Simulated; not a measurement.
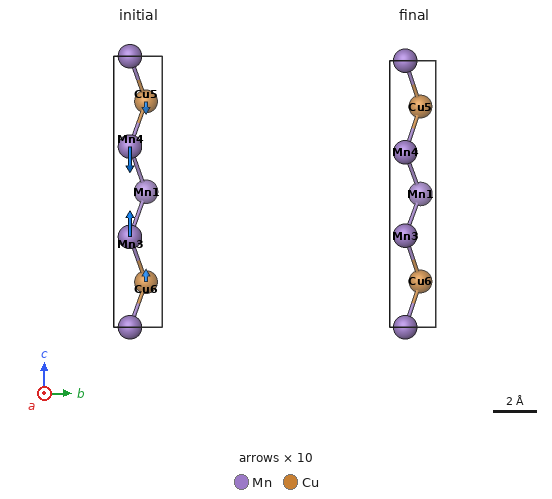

The structure of solid Mn2Cu (a generated structure, set up in P-6m2) (coarse preliminary run) before (left) and after (right) a relaxation, at one scale. The blue arrows give the displacements (the part carried along by the change of the cell is left out), magnified 10 times.

A ball-and-stick model of the cell of the calculation, seen along the a axis.

Computed with DFT PBE, scalar-relativistic, plane waves, PAW. Settings: plane-wave cutoff 420 eV; k-point mesh 6 × 6 × 2; occupations gaussian; smearing width 0.1 eV; collinear spin; cell and atoms relaxed; force threshold 0.04 eV/Å; at most 70 steps.

What changed between the two?

Answer. The largest moves relative to the cell, 0.13 Å, are those of Mn atoms. By element the largest moves are Mn 0.13 Å, Cu 0.07 Å. The volume changes by −11.0 %, with a = b 2.636 → 2.508 Å (−4.8 %), c 12.834 → 12.622 Å (−1.7 %). Near-neighbour distances that change, for instance: Mn–Mn 2.625 → 2.450 Å, Cu–Cu 2.636 → 2.508 Å, Mn–Mn 2.636 → 2.508 Å, Cu–Mn 2.625 → 2.606 Å. The space group stays P-6m2 (No. 187). After 4 accepted moves (5 points after the start) the energy has fallen by 89.3 meV per atom. The largest force component goes from 0.62 to 0.015 eV/Å. Pressure: −6.44 GPa at the start and 0.00 GPa at the end. At 1 point the geometry stayed and the basis and grid were re-selected for the new cell (energy shift of 0.7 meV per atom at most each time). The program noted that the starting moments weren't kept. The run may lie on a higher electronic state than the lowest, so the end point isn't shown to be the ground-state structure.

Limits of the set-up: the k-point mesh is coarse for a cell with partly filled bands.

Timing: the PBE cell relaxation behind this (6 atoms in its input) took 4.1 min of wall time on 4 threads of Intel Xeon at 2.5 GHz (Skylake/Cascade Lake), with a peak memory of 0.87 GiB. Launch command: `dft run input.yaml --threads 4 --pin off --max-ram 8192MiB --backend cpu --events-out ev --progress --plain --runs-dir out`. The host was shared, and the program was a development build.
